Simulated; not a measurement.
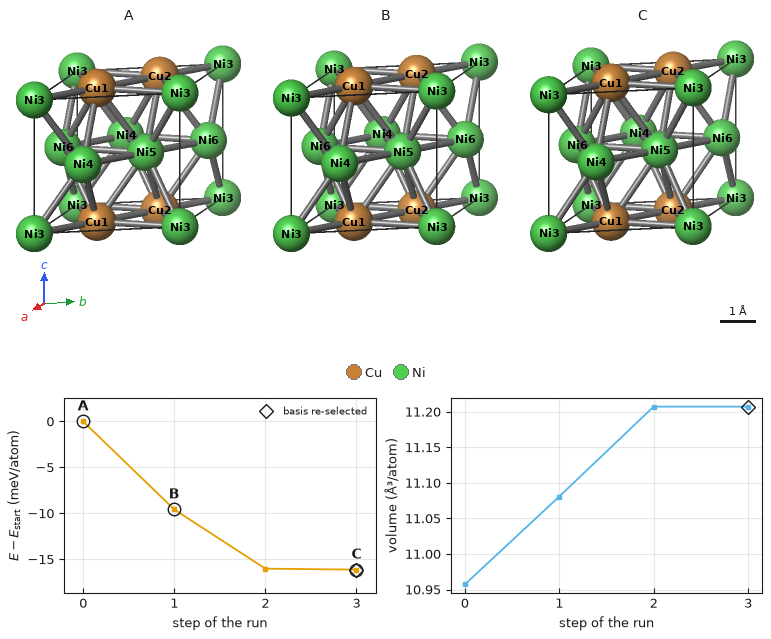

Frames of a relaxation of a crystal of CuNi2 (a generated structure, set up in P-62m) (coarse preliminary run), marked on the history of the run. The picture is a ball-and-stick view of the cell of the calculation, seen slightly off an axis.

The calculation used DFT PBE, scalar-relativistic, plane waves, PAW. (plane-wave cutoff 420 eV; k-point mesh 6 × 6 × 4; occupations gaussian; smearing width 0.1 eV; collinear spin; cell and atoms relaxed; force threshold 0.04 eV/Å; at most 70 steps)

Describe the path.

Answer. The largest moves relative to the cell, 0.022 Å, are those of Ni4, Ni5 and Ni6. Ni5 goes along [1 1 0]. Cu stays in place. The drawn cell changes as follows: a = b 4.366 → 4.334 Å (−0.7 %), c 3.983 → 4.133 Å (+3.8 %); the volume changes by +2.3 %. Near-neighbour distances that change, for instance: Cu1–Ni4 2.466 → 2.528 Å, Ni4–Ni5 2.521 → 2.465 Å, Ni3–Ni4 2.466 → 2.509 Å, Cu1–Ni3 2.521 → 2.502 Å. The space group stays P-62m (No. 189). Over 2 accepted moves (3 points after the start) the energy falls by 16.1 meV per atom. The largest force component goes from 0.26 to 0.03 eV/Å. Pressure: 4.78 GPa at the start and 0.20 GPa at the end. At 1 point the geometry stayed and the basis and grid were re-selected for the new cell (energy shift of 0.1 meV per atom at most each time). Cost: 77 s on 4 threads of AMD EPYC (Zen 3) (shared host), peak memory 0.55 GiB. Energy changes below include the shifts from bases selected anew. From step 0 to 1: volume +1.1 %, energy −9.6 meV per atom. From step 1 to 3: volume +1.1 %, energy −6.5 meV per atom.

| step | E − E(0), meV/atom | largest force component, eV/Å | pressure, GPa | volume, Å³/atom | note |
| --- | --- | --- | --- | --- | --- |
| 0 | 0.00 | 0.2589 | 4.78 | 10.957 |  |
| 1 | -9.58 | 0.1893 | 2.39 | 11.081 |  |
| 2 | -16.01 | 0.0302 | 0.20 | 11.207 |  |
| 3 | -16.12 | 0.0302 | 0.20 | 11.207 | same geometry, new basis |

Limits of the set-up: the k-point mesh may be coarse for a cell with partly filled bands.
